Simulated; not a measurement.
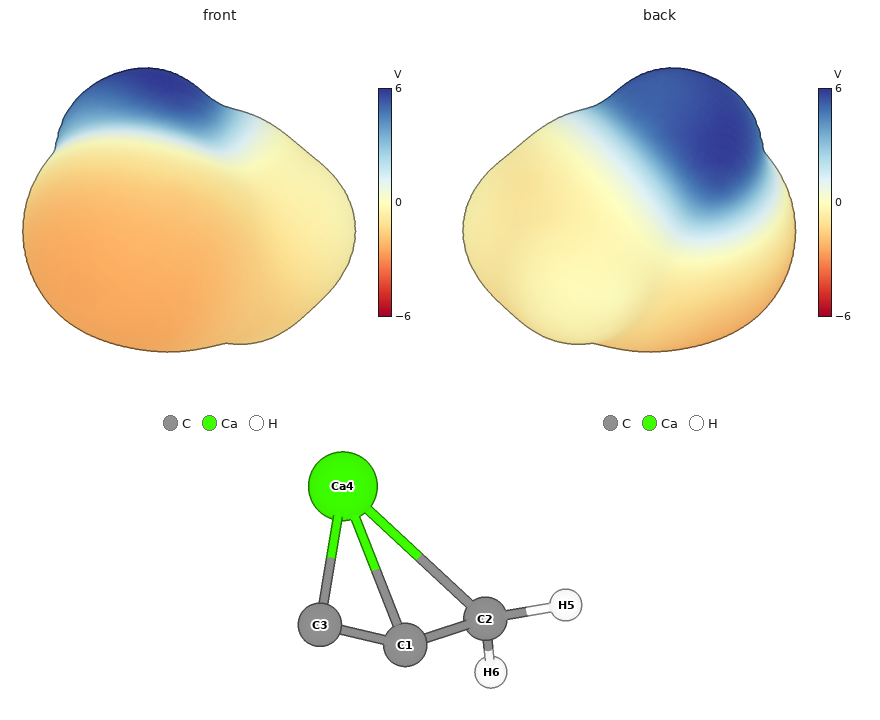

C3H2Ca. The molecular electrostatic potential painted on the density surface at 0.001 e/bohr³, seen from the front and from behind; the colour scale runs from red (negative) to blue (positive). The bare structure is drawn below in the same view.

Geometry: r2SCAN-D4/def2-SVP.

Theory: isolated molecule in a Gaussian basis; Kohn-Sham density functional theory, functional PBE0.

```csv
atom,x (Å),y (Å),z (Å)
C,-0.5597,-0.3847,-0.0979
C,-0.0310,0.9430,-0.1764
C,-1.5290,-1.1992,-0.0379
Ca,-2.4842,0.8157,-0.1241
H,0.5558,1.2782,0.6966
H,0.5227,1.1852,-1.1002
```

Q: Which sites attract a positive test charge, and which a negative one?

A: A positive charge is drawn to the negative regions and a negative charge to the positive ones. The most negative region (about −2.4 V) lies over C3, the most positive (about +5.8 V) over Ca4.

Cost: the run behind this (6 atoms in its input) took 6.9 s (wall time) on one thread of Arm Neoverse V1. The host was shared with other jobs. The program was a development build.
